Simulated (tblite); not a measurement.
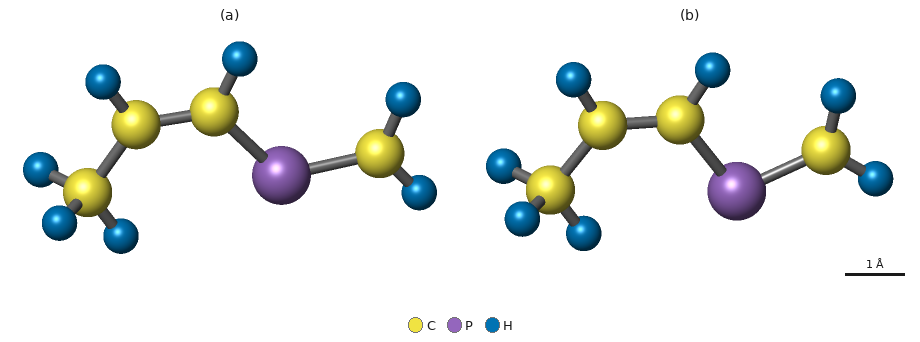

The structure of C4H7P before (left) and after (right) a relaxation, at one scale.

A ball-and-stick model, seen from a free direction.

Theory: tblite, GFN2-xTB geometry optimisation, gas phase. 

Describe what moved and what it gained.

Over 37 geometry steps the energy falls by 0.531 eV. The atom that moves furthest after the best rigid fit is an H atom (0.45 Å). By element the largest moves are H 0.45 Å, P 0.31 Å, C 0.25 Å. Some distances before and after: C–P 1.712 → 1.667 Å, C–H 1.101 → 1.078 Å, C–C 1.347 → 1.331 Å, C–C 1.501 → 1.488 Å. Bond angles that change, for instance: C–P–C 121.2° → 100.2°, P–C–H 120.2° → 124.0°, H–C–H 119.7° → 116.2°. Cost: 0.26 s on 1 thread of Arm Neoverse N1 (shared host).
